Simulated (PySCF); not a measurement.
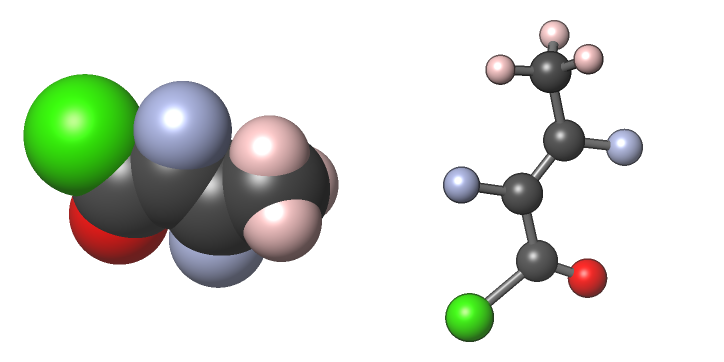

Two views of one molecule. Colours: carbon dark grey, fluorine light blue, oxygen red, chlorine green, hydrogen pink.

Computed geometry: GFN2-xTB optimisation. No frequency run is at hand to confirm it as a minimum.

**Which formula does it have?**

C4H3ClF2O, 11 atoms: 4 carbon, 3 hydrogen, 1 chlorine, 2 fluorine and 1 oxygen.

**Count the bonded pairs by element.**

3 C–C, 3 C–H, 2 C–F, 1 C–O, 1 C–Cl.

**How many atoms are distinct by symmetry?**

10: 1 C, 1 C, 1 F, 1 C, 1 F, 1 C, 1 O, 1 Cl, 2 H, 1 H.

**Write the SMILES.**

C/C(F)=C(\F)C(=O)Cl

**Which point group does it belong to?**

Cs.

The parts below concern this one geometry. Atoms keep their numbers from picture to picture.

Geometry

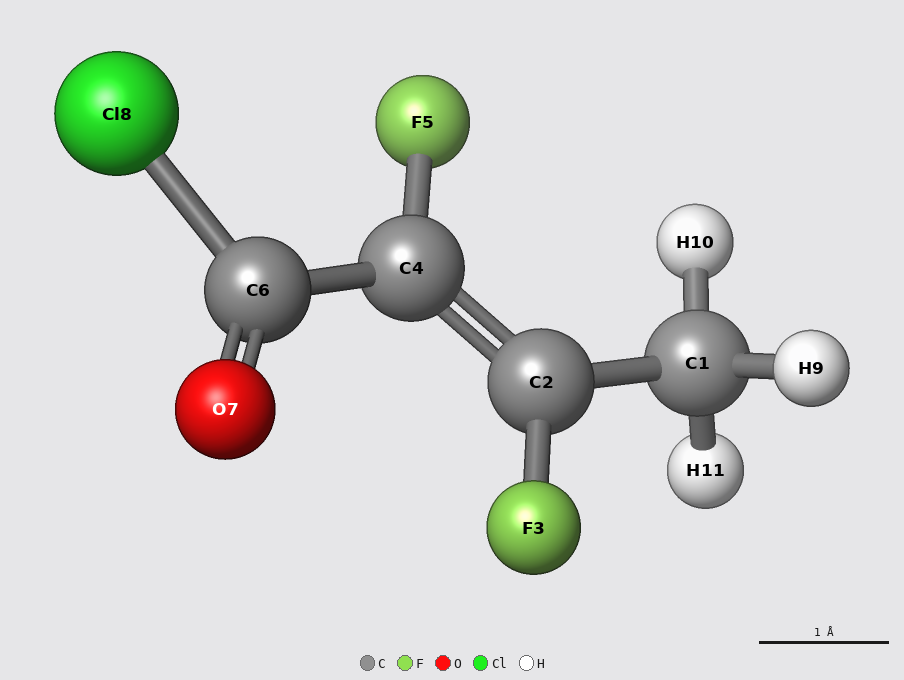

Numbered structure. No frequency run is at hand to confirm it as a minimum.

**How are the neighbours of atom 4 arranged?**

C4 has 3 neighbours (C2 at 1.35, F5 at 1.35, C6 at 1.46 Å); the arrangement is trigonal planar.

**What is the geometry at C2?**

C2 has 3 neighbours (C1 at 1.48, F3 at 1.33, C4 at 1.35 Å); the arrangement is trigonal planar.

**Describe the coordination of atom 6.**

C6 has 3 neighbours (C4 at 1.46, O7 at 1.19, Cl8 at 1.76 Å); the arrangement is trigonal planar.

**Describe the coordination of atom 1.**

C1 has 4 neighbours (C2 at 1.48, H9 at 1.09, H10 at 1.09, H11 at 1.09 Å); the arrangement is tetrahedral.

**What is the dihedral angle C1–C2–C4–C6?**

180° in size, that is anti.

Dipole moment

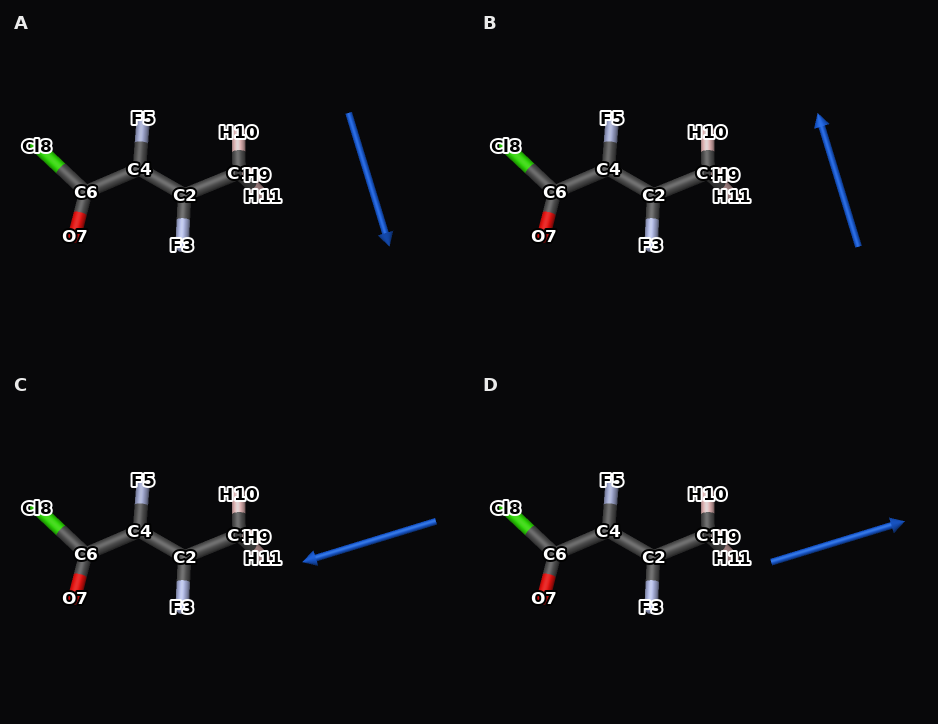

The same molecule four times, each with an arrow. No frequency run is at hand to confirm it as a minimum. Method: B3LYP/pcJ-1, gas phase (PySCF 2.14.0).

**Which arrow points along the dipole moment, from the negative to the positive end?**

D. The dipole moment is 4.02 D; it points from the side of Cl8 to the side of H9, H10, H11 (the outermost atoms at the two ends).

Quadrupole coupling

No frequency run is at hand to confirm it as a minimum. Electric field gradients from the ground-state density, B3LYP/pcJ-1 (PySCF 2.14.0), non-relativistic apart from any core potentials.

Give the largest field-gradient component, the quadrupole coupling constant and the asymmetry for 17O at O7 (Q = −25.6 mb), 35Cl at Cl8 (Q = −81.7 mb), 2H at H9 (Q = 2.86 mb), 2H at H10 (Q = 2.86 mb).

| atom | V_zz (a.u.) | e²qQ/h (MHz) | η |
| --- | --- | --- | --- |
| O7 | −1.556 | 9.36 | 0.36 |
| Cl8 | 3.364 | −64.6 | 0.33 |
| H9 | 0.296 | 0.199 | 0.05 |
| H10 | 0.299 | 0.201 | 0.05 |

Spin–spin coupling

No frequency run is at hand to confirm it as a minimum. Method: B3LYP/pcJ-1 indirect spin-spin coupling, non-relativistic, gas phase (PySCF 2.14.0). Isotopes: 13C, 19F, 1H, 17O.

Give the spin–spin coupling constants of these pairs, with the number of bonds between them: C2/F3, C4/F5, C1/F3, C2/F5, F3/C4, F5/C6, F3/F5, F3/H9, F3/H10, F3/H11, F3/C6, F5/O7.

```json
{"pair": "C2, F3", "bonds apart": "1", "J (Hz)": "−367.0"}
{"pair": "C4, F5", "bonds apart": "1", "J (Hz)": "−310.5"}
{"pair": "C1, F3", "bonds apart": "2", "J (Hz)": "17.4"}
{"pair": "C2, F5", "bonds apart": "2", "J (Hz)": "46.6"}
{"pair": "F3, C4", "bonds apart": "2", "J (Hz)": "28.3"}
{"pair": "F5, C6", "bonds apart": "2", "J (Hz)": "36.7"}
{"pair": "F3, F5", "bonds apart": "3", "J (Hz)": "−168.3"}
{"pair": "F3, H9", "bonds apart": "3", "J (Hz)": "0.6"}
{"pair": "F3, H10", "bonds apart": "3", "J (Hz)": "46.7"}
{"pair": "F3, H11", "bonds apart": "3", "J (Hz)": "0.9"}
{"pair": "F3, C6", "bonds apart": "3", "J (Hz)": "−8.0"}
{"pair": "F5, O7", "bonds apart": "3", "J (Hz)": "10.4"}
```

Density functionals are unreliable for couplings to fluorine, so those rows may be far off.

Run time: the B3LYP/pcJ-1 indirect spin-spin coupling run behind this (11 atoms in its input) took 1.8 min on one thread (processor not recorded).
